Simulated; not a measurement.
Geometry relaxation, with input and output: PtS$_{2}$ (part 1 of 2)

PtS$_{2}$ (slab, 6 atoms in the cell), computed with DFT PBE+D3(BJ), scalar-relativistic, plane waves, PAW, PAW set soft_1, no spin polarisation.

The input holds or restrains some coordinates. Forces given for the steps count only the free coordinates.

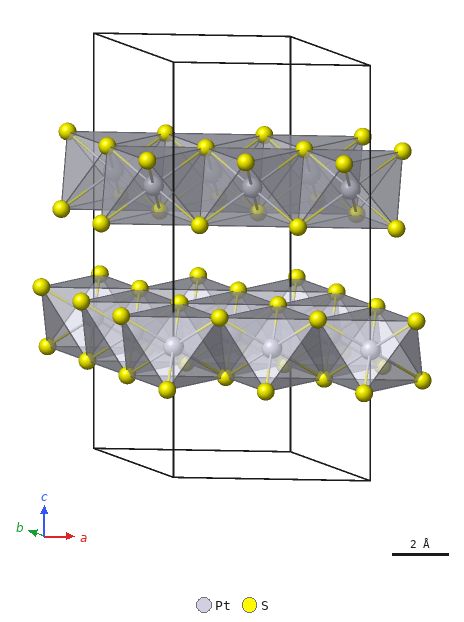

The structure as given in the input (polyhedral view of the 2 × 2 repeat of the cell, with the vacuum cut short, seen slightly off an axis; polyhedra are completed across the faces of the cell). An atom can appear more than once, as a periodic image.

## Input
```yaml
crystal:
  lattice:
    - [3.5413052833, 0.0, 0.0]
    - [-1.7706526417, 3.0668603379, 0.0]
    - [0.0, 0.0, 22.467755712]
  atoms:
    - { symbol: Pt, position: [0.0, 0.0, 0.2556491135] }
    - { symbol: S, position: [0.3333333333, 0.6666666667, 0.3106237886] }
    - { symbol: S, position: [0.6666666667, 0.3333333333, 0.2002870272] }
    - { symbol: Pt, position: [1.0, 1.5, 0.5031415986] }
    - { symbol: S, position: [0.6666666667, 0.8333333333, 0.5585028972] }
    - { symbol: S, position: [0.3333333333, 1.1666666667, 0.448166459] }
basis:
  ecutwfc: 420
kpoints:
  mp_grid: { grid: [9, 9, 1] }
hamiltonian:
  xc: pbe
  pseudopotentials: { kind: paw, paw: { folder: soft_1 } }
  dispersion: d3bj
scf:
  occupations: { method: gaussian, width: 0.05 }
output:
  forces: true
  eigenvalues: true
relax:
  adjacent_minimum: "off"
  f_tol: 0.003
  max_steps: 20
  constraints: [{ site: 2 }, { sites: [0, 1, 3, 4, 5], fix: xy }]
efield:
  axis: 3
  dipole_correction: true
  ramp_width: 0.04
```

Hardware: 1 thread of Arm Neoverse V2, 24 GiB of memory available, shared host.

Launched with:
```bash
dft run input.yaml --threads 1 --pin off --max-ram 3072MiB --backend cpu --events-out ev --progress --plain --runs-dir out
```

## The program's output
```
Engine: dft, aarch64-unknown-linux-gnu
Pseudopotentials: kind: paw
Pseudopotential: Pt, paw, valence charge 18, recommended cutoff 420 eV (normal), [file]
Pseudopotential: S, paw, valence charge 6, recommended cutoff 420 eV (normal), [file]
Functional definition: PBE
  parameter kappa = 0.804
  parameter beta = 0.06672455060314922
  exchange = pbe_x(kappa = kappa, mu = beta*pi^2/3)
  correlation = pbe_c(beta = beta)
Crystal: 6 atoms, lattice volume = 244.015 Å³
Basis set: ecut = 420 eV, 4713 PW (Γ), exchange–correlation on 48×48×320 points (8 copies of the dense FFT grid, shifted against one another)
Bands: 36, of which v1, the nominal top of the filled ones, is band 30 counted from 1 (29 counted from 0)
Symmetry: 2 space group operations
k-points: 25 of 81 (time reversal used)
Non-local potential: Pt, projectors of the file, l = 0: 3, l = 1: 2, l = 2: 2, l = 3: 1
Non-local potential: S, projectors of the file, l = 0: 2, l = 1: 2, l = 2: 1
PAW form: soft (Blöchl's): semilocal exchange-correlation on the pseudo side does not see the compensation charge
PAW one-centre angular grid: Pt, 590 points (default); XC on 64 Gauss nodes
PAW one-centre angular grid: S, 110 points (default); XC on 64 Gauss nodes
Initial density: superposition of atomic densities (neutral atoms: chi_scale 0, normalization atom)
Initial wavefunctions: pseudopotential atomic-orbital guess
Functional: x = pbe(κ = 0.804, μ = 0.2195149727645171), c = pbe(β = 0.06672455060314922)
SCF iter   1: F=—  HF=-28664.462811 eV  |F-HF|=—  |Δ(HF+E_count)|=         —  Δρ=6.92e-2  dr2=1.43e1  ethr=3.10e-3  p=-0.000 e·Å  D=-3.68e-6 V/Å  ΔV_dip=0.00 eV  dr2_dipole=5.00e-8  V_vac-E_F(+/−)=4.78/4.78 eV  ⟨swp⟩=11.6  Hψ=5082  notcnv=0
efield: sawtooth ramp at fractional position 0.8594 (placed from the atoms, in the widest stretch of the axis that holds none; the zero of the levels goes with the place), width 0.0400; the density the first Hamiltonian is built on has a dipole p = -0.000 e·Å; the dipole correction subtracts the counter field D = -3.68e-6 V/Å, which shifts the + side's vacuum level by +0.00 eV against the − side's; the planar-averaged density in the ramp window peaks in size at 5.5e-6 e/Å³
preconditioner: auto → Resta (q_TF=auto, 2.159 Å⁻¹)  ε∞=4.4  [insulator: Δε(μ)=1.448 eV  Ē_g=8.509 eV  σ=0.050 eV  W_gap=1.00  n_scr=44 (ndim 8)  ℏωp=15.8 eV  f_vac=0.500  D(μ)=0.00/eV (n_scr^D=0)  ε∞_Penn≈4.4  vacuum switching on, ρ_ref=5.3e-3 e/Å³]
SCF iter   2: F=—  HF=-28662.254143 eV  |F-HF|=—  |Δ(HF+E_count)|=    2.21e0  Δρ=2.71e-2  dr2=2.46e0  ethr=3.10e-3  p=0.000 e·Å  D=2.28e-5 V/Å  ΔV_dip=-0.00 eV  dr2_dipole=9.92e-8  V_vac-E_F(+/−)=5.75/5.75 eV  ⟨swp⟩=3.6  Hψ=2471  notcnv=0  defer=50
SCF iter   3: F=—  HF=-28661.812621 eV  |F-HF|=—  |Δ(HF+E_count)|=   4.42e-1  Δρ=1.30e-2  dr2=1.54e-1  ethr=3.10e-3  p=-0.000 e·Å  D=-7.60e-6 V/Å  ΔV_dip=0.00 eV  dr2_dipole=9.74e-9  V_vac-E_F(+/−)=5.50/5.50 eV  ⟨swp⟩=2.8  Hψ=1549  notcnv=0  defer=50
SCF iter   4: F=—  HF=-28661.804035 eV  |F-HF|=—  |Δ(HF+E_count)|=   8.59e-3  Δρ=1.25e-3  dr2=1.07e-2  ethr=2.56e-4  p=0.000 e·Å  D=6.35e-5 V/Å  ΔV_dip=-0.00 eV  dr2_dipole=7.54e-7  V_vac-E_F(+/−)=5.37/5.37 eV  ⟨swp⟩=2.6  Hψ=1443  notcnv=0  defer=50
SCF iter   5: F=—  HF=-28661.804438 eV  |F-HF|=—  |Δ(HF+E_count)|=   4.03e-4  Δρ=8.36e-4  dr2=8.77e-3  ethr=1.78e-5  p=-0.000 e·Å  D=-8.31e-5 V/Å  ΔV_dip=0.00 eV  dr2_dipole=1.22e-6  V_vac-E_F(+/−)=5.33/5.32 eV  ⟨swp⟩=2.2  Hψ=1295  notcnv=0  defer=50
SCF iter   6: F=—  HF=-28661.803953 eV  |F-HF|=—  |Δ(HF+E_count)|=   4.85e-4  Δρ=2.79e-4  dr2=2.07e-4  ethr=1.46e-5  p=0.000 e·Å  D=5.22e-6 V/Å  ΔV_dip=-0.00 eV  dr2_dipole=1.84e-9  V_vac-E_F(+/−)=5.34/5.34 eV  ⟨swp⟩=1.4  Hψ=902  notcnv=0  defer=50
SCF iter   7: F=—  HF=-28661.804211 eV  |F-HF|=—  |Δ(HF+E_count)|=   2.59e-4  Δρ=9.67e-5  dr2=6.29e-5  ethr=3.44e-7  p=-0.000 e·Å  D=-1.57e-5 V/Å  ΔV_dip=0.00 eV  dr2_dipole=3.65e-8  V_vac-E_F(+/−)=5.34/5.34 eV  ⟨swp⟩=2.3  Hψ=1495  notcnv=0  defer=50
SCF iter   8: F=—  HF=-28661.804225 eV  |F-HF|=—  |Δ(HF+E_count)|=   1.40e-5  Δρ=2.78e-5  dr2=4.44e-6  ethr=1.05e-7  p=0.000 e·Å  D=5.49e-5 V/Å  ΔV_dip=-0.00 eV  dr2_dipole=5.86e-7  V_vac-E_F(+/−)=5.33/5.33 eV  ⟨swp⟩=2.0  Hψ=1302  notcnv=0  defer=50
SCF iter   9: F=—  HF=-28661.804226 eV  |F-HF|=—  |Δ(HF+E_count)|=   8.62e-7  Δρ=1.81e-5  dr2=3.79e-6  ethr=7.39e-9  p=-0.000 e·Å  D=-8.44e-5 V/Å  ΔV_dip=0.00 eV  dr2_dipole=1.20e-6  V_vac-E_F(+/−)=5.33/5.33 eV  ⟨swp⟩=2.0  Hψ=1363  notcnv=0  defer=50
SCF iter  10: F=—  HF=-28661.804226 eV  |F-HF|=—  |Δ(HF+E_count)|=   3.47e-7  Δρ=7.70e-6  dr2=4.88e-7  ethr=6.32e-9  p=0.000 e·Å  D=2.49e-6 V/Å  ΔV_dip=-0.00 eV  dr2_dipole=1.09e-9  V_vac-E_F(+/−)=5.33/5.33 eV  ⟨swp⟩=1.8  Hψ=933  notcnv=0  defer=50
SCF iter  11: F=-28661.804226 eV  HF=-28661.804226 eV  |F-HF|=1.24e-7  |Δ(HF+E_count)|=   8.03e-8  Δρ=5.97e-6  dr2=1.59e-7  ethr=3.75e-10  p=-0.000 e·Å  D=-3.53e-6 V/Å  ΔV_dip=0.00 eV  dr2_dipole=1.05e-9  V_vac-E_F(+/−)=5.33/5.33 eV  ⟨swp⟩=16.0  Hψ=4486  notcnv=0
SCF 1 converged in 11 iterations: F = -28661.804226 eV  dr2 = 1.59e-7
  greatest PAW one-centre occupation: 1.000 electrons in one spin orbital (limit 2), on the Pt atom at site 3 (counted from 0), in its partial waves of l = 0
relax step   1: F+E_penalty+E_count = -28661.80422573 eV  Δ(F+E_penalty+E_count) = +0.000e0 eV  max|allowed force component| = 7.387e-2 eV/Å  Δτ_max = 0.0000 Å  (11 SCF iters, dr2 threshold 2.25e-7 eV, accepted)
Initial density: handed on by an earlier stage of this run
Initial wavefunctions: those handed on with the density
iter 1 solved again at ethr=3.58e-4 eV; its pass at ethr=3.10e-3 eV (dr2=2.15e-1 eV) is discarded
SCF iter   1: F=—  HF=-28661.817394 eV  |F-HF|=—  |Δ(HF+E_count)|=         —  Δρ=1.75e-2  dr2=2.08e-1  ethr=3.58e-4  p=-0.000 e·Å  D=-3.78e-6 V/Å  ΔV_dip=0.00 eV  dr2_dipole=5.91e-4  V_vac-E_F(+/−)=5.29/5.29 eV  ⟨swp⟩=2.0  Hψ=4281  notcnv=0  defer=50
efield: sawtooth ramp at fractional position 0.8594 (handed on by an earlier solve), width 0.0400; the density the first Hamiltonian is built on has a dipole p = -0.000 e·Å; the dipole correction subtracts the counter field D = -3.78e-6 V/Å, which shifts the + side's vacuum level by +0.00 eV against the − side's; the planar-averaged density in the ramp window peaks in size at 8.1e-6 e/Å³
preconditioner: auto → Resta (q_TF=auto, 2.159 Å⁻¹)  ε∞=4.5  [insulator: Δε(μ)=1.114 eV  Ē_g=8.455 eV  σ=0.050 eV  W_gap=1.00  n_scr=44 (ndim 8)  ℏωp=15.8 eV  f_vac=0.516  D(μ)=0.00/eV (n_scr^D=0)  ε∞_Penn≈4.5  vacuum switching on, ρ_ref=5.2e-3 e/Å³]
SCF iter   2: F=—  HF=-28661.813165 eV  |F-HF|=—  |Δ(HF+E_count)|=   4.23e-3  Δρ=9.31e-3  dr2=5.98e-2  ethr=3.47e-4  p=-0.005 e·Å  D=-3.41e-3 V/Å  ΔV_dip=0.08 eV  dr2_dipole=1.12e-3  V_vac-E_F(+/−)=5.38/5.30 eV  ⟨swp⟩=2.3  Hψ=1283  notcnv=0  defer=50
SCF iter   3: F=—  HF=-28661.822459 eV  |F-HF|=—  |Δ(HF+E_count)|=   9.29e-3  Δρ=2.91e-3  dr2=6.09e-2  ethr=9.97e-5  p=0.008 e·Å  D=5.97e-3 V/Å  ΔV_dip=-0.13 eV  dr2_dipole=5.83e-3  V_vac-E_F(+/−)=5.18/5.31 eV  ⟨swp⟩=2.4  Hψ=1394  notcnv=0  defer=50
SCF iter   4: F=—  HF=-28661.817221 eV  |F-HF|=—  |Δ(HF+E_count)|=   5.24e-3  Δρ=6.95e-4  dr2=2.05e-3  ethr=9.97e-5  p=-0.001 e·Å  D=-6.31e-4 V/Å  ΔV_dip=0.01 eV  dr2_dipole=2.32e-4  V_vac-E_F(+/−)=5.31/5.30 eV  ⟨swp⟩=2.1  Hψ=1011  notcnv=0  defer=50
SCF iter   5: F=—  HF=-28661.817115 eV  |F-HF|=—  |Δ(HF+E_count)|=   1.07e-4  Δρ=2.87e-4  dr2=3.04e-4  ethr=3.42e-6  p=0.001 e·Å  D=7.53e-4 V/Å  ΔV_dip=-0.02 eV  dr2_dipole=2.97e-5  V_vac-E_F(+/−)=5.29/5.31 eV  ⟨swp⟩=2.0  Hψ=1352  notcnv=0  defer=50
SCF iter   6: F=—  HF=-28661.817149 eV  |F-HF|=—  |Δ(HF+E_count)|=   3.41e-5  Δρ=9.89e-5  dr2=7.69e-5  ethr=5.07e-7  p=0.000 e·Å  D=2.97e-5 V/Å  ΔV_dip=-0.00 eV  dr2_dipole=9.19e-6  V_vac-E_F(+/−)=5.30/5.30 eV  ⟨swp⟩=2.2  Hψ=1300  notcnv=0  defer=50
SCF iter   7: F=—  HF=-28661.817146 eV  |F-HF|=—  |Δ(HF+E_count)|=   2.66e-6  Δρ=4.67e-5  dr2=6.23e-6  ethr=1.28e-7  p=0.000 e·Å  D=2.98e-4 V/Å  ΔV_dip=-0.01 eV  dr2_dipole=1.36e-6  V_vac-E_F(+/−)=5.30/5.30 eV  ⟨swp⟩=2.4  Hψ=1189  notcnv=0  defer=50
SCF iter   8: F=—  HF=-28661.817149 eV  |F-HF|=—  |Δ(HF+E_count)|=   3.52e-6  Δρ=1.38e-5  dr2=6.52e-7  ethr=1.04e-8  p=0.000 e·Å  D=1.67e-4 V/Å  ΔV_dip=-0.00 eV  dr2_dipole=3.24e-8  V_vac-E_F(+/−)=5.30/5.30 eV  ⟨swp⟩=2.0  Hψ=1328  notcnv=0  defer=50
SCF iter   9: F=-28661.817150 eV  HF=-28661.817150 eV  |F-HF|=1.12e-7  |Δ(HF+E_count)|=   5.77e-7  Δρ=6.76e-6  dr2=2.01e-7  ethr=5.68e-10  p=0.000 e·Å  D=1.28e-4 V/Å  ΔV_dip=-0.00 eV  dr2_dipole=1.36e-9  V_vac-E_F(+/−)=5.30/5.30 eV  ⟨swp⟩=13.6  Hψ=4516  notcnv=0
SCF 2 converged in 9 iterations: F = -28661.817150 eV  dr2 = 2.01e-7
relax step   2: F+E_penalty+E_count = -28661.81714994 eV  Δ(F+E_penalty+E_count) = -1.292e-2 eV  max|allowed force component| = 8.452e-2 eV/Å  Δτ_max = 0.1915 Å  (9 SCF iters, dr2 threshold 3.41e-7 eV, accepted)
SCF iter   1: F=—  HF=-28661.824355 eV  |F-HF|=—  |Δ(HF+E_count)|=         —  Δρ=1.12e-2  dr2=8.41e-2  ethr=1.34e-3  p=0.000 e·Å  D=1.29e-4 V/Å  ΔV_dip=-0.00 eV  dr2_dipole=5.82e-4  V_vac-E_F(+/−)=5.27/5.27 eV  ⟨swp⟩=4.4  Hψ=2379  notcnv=0  defer=49
efield: sawtooth ramp at fractional position 0.8594 (handed on by an earlier solve), width 0.0400; the density the first Hamiltonian is built on has a dipole p = 0.000 e·Å; the dipole correction subtracts the counter field D = 1.29e-4 V/Å, which shifts the + side's vacuum level by -0.00 eV against the − side's; the planar-averaged density in the ramp window peaks in size at 4.5e-6 e/Å³
preconditioner: auto → Resta (q_TF=auto, 2.159 Å⁻¹)  ε∞=4.5  [insulator: Δε(μ)=1.038 eV  Ē_g=8.480 eV  σ=0.050 eV  W_gap=1.00  n_scr=44 (ndim 8)  ℏωp=15.8 eV  f_vac=0.521  D(μ)=0.00/eV (n_scr^D=0)  ε∞_Penn≈4.5  vacuum switching on, ρ_ref=5.2e-3 e/Å³]
SCF iter   2: F=—  HF=-28661.818369 eV  |F-HF|=—  |Δ(HF+E_count)|=   5.99e-3  Δρ=6.03e-3  dr2=2.61e-2  ethr=1.40e-4  p=-0.004 e·Å  D=-3.20e-3 V/Å  ΔV_dip=0.07 eV  dr2_dipole=1.06e-3  V_vac-E_F(+/−)=5.34/5.27 eV  ⟨swp⟩=2.0  Hψ=1608  notcnv=0  defer=50
SCF iter   3: F=—  HF=-28661.821260 eV  |F-HF|=—  |Δ(HF+E_count)|=   2.89e-3  Δρ=1.99e-3  dr2=2.18e-2  ethr=4.35e-5  p=0.006 e·Å  D=4.70e-3 V/Å  ΔV_dip=-0.11 eV  dr2_dipole=3.86e-3  V_vac-E_F(+/−)=5.19/5.30 eV  ⟨swp⟩=2.0  Hψ=1275  notcnv=0  defer=50
SCF iter   4: F=—  HF=-28661.819506 eV  |F-HF|=—  |Δ(HF+E_count)|=   1.75e-3  Δρ=5.13e-4  dr2=1.11e-3  ethr=3.64e-5  p=-0.001 e·Å  D=-6.08e-4 V/Å  ΔV_dip=0.01 eV  dr2_dipole=1.67e-4  V_vac-E_F(+/−)=5.28/5.27 eV  ⟨swp⟩=2.0  Hψ=939  notcnv=0  defer=50
SCF iter   5: F=—  HF=-28661.819456 eV  |F-HF|=—  |Δ(HF+E_count)|=   5.00e-5  Δρ=2.06e-4  dr2=1.44e-4  ethr=1.84e-6  p=0.001 e·Å  D=5.62e-4 V/Å  ΔV_dip=-0.01 eV  dr2_dipole=1.27e-5  V_vac-E_F(+/−)=5.27/5.28 eV  ⟨swp⟩=2.0  Hψ=1358  notcnv=0  defer=50
SCF iter   6: F=—  HF=-28661.819478 eV  |F-HF|=—  |Δ(HF+E_count)|=   2.26e-5  Δρ=1.06e-4  dr2=1.09e-4  ethr=2.40e-7  p=-0.000 e·Å  D=-7.24e-5 V/Å  ΔV_dip=0.00 eV  dr2_dipole=7.48e-6  V_vac-E_F(+/−)=5.28/5.27 eV  ⟨swp⟩=2.1  Hψ=1336  notcnv=0  defer=50
SCF iter   7: F=—  HF=-28661.819469 eV  |F-HF|=—  |Δ(HF+E_count)|=   9.88e-6  Δρ=3.65e-5  dr2=3.95e-6  ethr=1.82e-7  p=0.000 e·Å  D=1.63e-4 V/Å  ΔV_dip=-0.00 eV  dr2_dipole=2.78e-7  V_vac-E_F(+/−)=5.28/5.28 eV  ⟨swp⟩=1.8  Hψ=950  notcnv=0  defer=50
SCF iter   8: F=—  HF=-28661.819469 eV  |F-HF|=—  |Δ(HF+E_count)|=   8.95e-7  Δρ=1.52e-5  dr2=7.82e-7  ethr=6.59e-9  p=0.000 e·Å  D=9.62e-5 V/Å  ΔV_dip=-0.00 eV  dr2_dipole=2.29e-9  V_vac-E_F(+/−)=5.28/5.28 eV  ⟨swp⟩=2.9  Hψ=1925  notcnv=0  defer=50
SCF iter   9: F=-28661.819470 eV  HF=-28661.819470 eV  |F-HF|=3.42e-8  |Δ(HF+E_count)|=   2.96e-7  Δρ=4.88e-6  dr2=1.13e-7  ethr=7.44e-10  p=0.000 e·Å  D=6.64e-5 V/Å  ΔV_dip=-0.00 eV  dr2_dipole=5.84e-9  V_vac-E_F(+/−)=5.28/5.28 eV  ⟨swp⟩=15.0  Hψ=4577  notcnv=0
SCF 3 converged in 9 iterations: F = -28661.819470 eV  dr2 = 1.13e-7
relax step   3: F+E_penalty+E_count = -28661.81946969 eV  Δ(F+E_penalty+E_count) = -2.320e-3 eV  max|allowed force component| = 5.708e-2 eV/Å  Δτ_max = 0.1190 Å  (9 SCF iters, dr2 threshold 4.46e-7 eV, accepted)
SCF iter   1: F=—  HF=-28661.819962 eV  |F-HF|=—  |Δ(HF+E_count)|=         —  Δρ=1.79e-3  dr2=2.15e-3  ethr=3.77e-5  p=0.000 e·Å  D=6.52e-5 V/Å  ΔV_dip=-0.00 eV  dr2_dipole=1.48e-6  V_vac-E_F(+/−)=5.28/5.28 eV  ⟨swp⟩=2.1  Hψ=1952  notcnv=0  defer=50
efield: sawtooth ramp at fractional position 0.8594 (handed on by an earlier solve), width 0.0400; the density the first Hamiltonian is built on has a dipole p = 0.000 e·Å; the dipole correction subtracts the counter field D = 6.52e-5 V/Å, which shifts the + side's vacuum level by -0.00 eV against the − side's; the planar-averaged density in the ramp window peaks in size at 6.0e-6 e/Å³
preconditioner: auto → Resta (q_TF=auto, 2.159 Å⁻¹)  ε∞=4.5  [insulator: Δε(μ)=1.065 eV  Ē_g=8.485 eV  σ=0.050 eV  W_gap=1.00  n_scr=44 (ndim 8)  ℏωp=15.8 eV  f_vac=0.519  D(μ)=0.00/eV (n_scr^D=0)  ε∞_Penn≈4.5  vacuum switching on, ρ_ref=5.2e-3 e/Å³]
SCF iter   2: F=—  HF=-28661.819788 eV  |F-HF|=—  |Δ(HF+E_count)|=   1.74e-4  Δρ=9.70e-4  dr2=6.48e-4  ethr=3.59e-6  p=0.000 e·Å  D=2.18e-4 V/Å  ΔV_dip=-0.00 eV  dr2_dipole=6.48e-6  V_vac-E_F(+/−)=5.28/5.28 eV  ⟨swp⟩=2.0  Hψ=1510  notcnv=0  defer=50
SCF iter   3: F=—  HF=-28661.819890 eV  |F-HF|=—  |Δ(HF+E_count)|=   1.01e-4  Δρ=2.86e-4  dr2=7.79e-4  ethr=1.08e-6  p=-0.001 e·Å  D=-4.95e-4 V/Å  ΔV_dip=0.01 eV  dr2_dipole=3.80e-5  V_vac-E_F(+/−)=5.29/5.28 eV  ⟨swp⟩=2.3  Hψ=1284  notcnv=0  defer=50
SCF iter   4: F=—  HF=-28661.819825 eV  |F-HF|=—  |Δ(HF+E_count)|=   6.50e-5  Δρ=5.75e-5  dr2=1.55e-5  ethr=1.08e-6  p=0.000 e·Å  D=5.57e-5 V/Å  ΔV_dip=-0.00 eV  dr2_dipole=1.76e-6  V_vac-E_F(+/−)=5.28/5.28 eV  ⟨swp⟩=2.1  Hψ=1006  notcnv=0  defer=50
SCF iter   5: F=—  HF=-28661.819826 eV  |F-HF|=—  |Δ(HF+E_count)|=   9.74e-7  Δρ=3.42e-5  dr2=5.69e-6  ethr=2.58e-8  p=-0.000 e·Å  D=-1.04e-4 V/Å  ΔV_dip=0.00 eV  dr2_dipole=7.99e-7  V_vac-E_F(+/−)=5.28/5.28 eV  ⟨swp⟩=2.0  Hψ=1377  notcnv=0  defer=50
SCF iter   6: F=-28661.819824 eV  HF=-28661.819825 eV  |F-HF|=1.04e-6  |Δ(HF+E_count)|=   5.68e-7  Δρ=1.25e-5  dr2=1.06e-6  ethr=2.48e-9  p=0.000 e·Å  D=2.52e-6 V/Å  ΔV_dip=-0.00 eV  dr2_dipole=1.75e-7  V_vac-E_F(+/−)=5.28/5.28 eV  ⟨swp⟩=11.8  Hψ=4510  notcnv=0
SCF 4 converged in 6 iterations: F = -28661.819824 eV  dr2 = 1.06e-6
relax step   4: F+E_penalty+E_count = -28661.81982394 eV  Δ(F+E_penalty+E_count) = -3.542e-4 eV  max|allowed force component| = 6.055e-3 eV/Å  Δτ_max = 0.0205 Å  (6 SCF iters, dr2 threshold 1.49e-6 eV, accepted)
iter 1 solved again at ethr=1.77e-9 eV; its pass at ethr=3.10e-3 eV (dr2=1.06e-6 eV) is discarded
```
